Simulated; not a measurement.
# Single-point calculation, with input and output: BNH$_{6}$

System: BNH$_{6}$.
Method: SVWN5/def2-SVP, RKS.

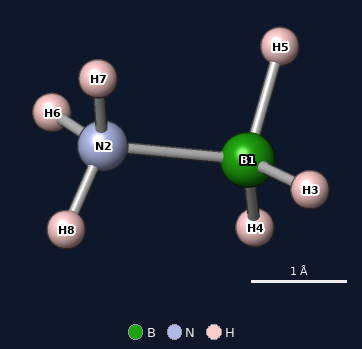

*The structure as given in the input (ball-and-stick view, seen at a tilt; atoms are numbered from 1 in the order of the input).*

Bond lengths as drawn: B–H 1.18 to 1.29 Å, B–N 1.60 Å and H–N 1.02 Å.

### Input file
```yaml
basis:
  gaussian:
    orbitals: def2-SVP
    ghost_atoms: [{symbol: Al, position_ang: [-1.457930, 0.177690, 1.178770]}, {symbol: Cl, position_ang: [-1.888420, -1.700170, 0.435540]}, {symbol: Cl, position_ang: [-1.884410, 1.748800, -0.091180]}, {symbol: H, position_ang: [-1.802530, 0.405290, 2.652760]}]
crystal:
  periodic: [false, false, false]
  atoms:
    - {symbol: B, position_ang: [2.578440, -0.099940, -0.623500]}
    - {symbol: N, position_ang: [1.781410, -0.294880, -1.991540]}
    - {symbol: H, position_ang: [3.195230, -1.075680, -0.379500]}
    - {symbol: H, position_ang: [3.208260, 0.896850, -0.666140]}
    - {symbol: H, position_ang: [1.651670, 0.035300, 0.265700]}
    - {symbol: H, position_ang: [1.192780, 0.527450, -2.140460]}
    - {symbol: H, position_ang: [1.160530, -1.100620, -1.885310]}
    - {symbol: H, position_ang: [2.408880, -0.431010, -2.777880]}
total_charge: 0
hamiltonian:
  xc: {name: SVWN5}
```

Launch command:
```bash
dft run job.yaml --threads 1 --pin off --max-ram 2610MiB --events-out events.jsonl --progress --plain --runs-dir runs
```

### The program's output
```
Functional definition: SVWN5
  name "SVWN5"
  exchange = slater_x
  correlation = vwn5_c
1169 factors; their error is unknown
mean field evaluation 1: about -2233.3073 eV, gradient 5.4e1 eV
mean field evaluation 2: about -2223.6581 eV, gradient 8.4e1 eV
mean field evaluation 4: about -2240.7935 eV, gradient 3.6e0 eV
mean field evaluation 8: about -2240.8085 eV, gradient 3.0e-2 eV
mean field -2240.80854575 eV, -82.3481951816 hartree, gradient 2.1e-5 eV, S^2 0.000000; 0 other end points of the search recorded, 0 dependent functions left out
reference -2240.80858839 eV, -82.3481967488 hartree; 9, 9 occupied and 108, 108 virtual orbitals, 1169 factors
Total energy: -2240.80858839 eV, -82.3481967488 hartree
```

### Results in brief

- outcome: converged
- total energy: −82.348197 hartree
- basis functions: 117
- SCF solution under orbital rotations: stable
- hardware: 1 thread of Intel Xeon @ 2.70GHz, 189 GiB of memory available, shared host
- wall time: 1.7 s
- peak memory: 0.14 GiB
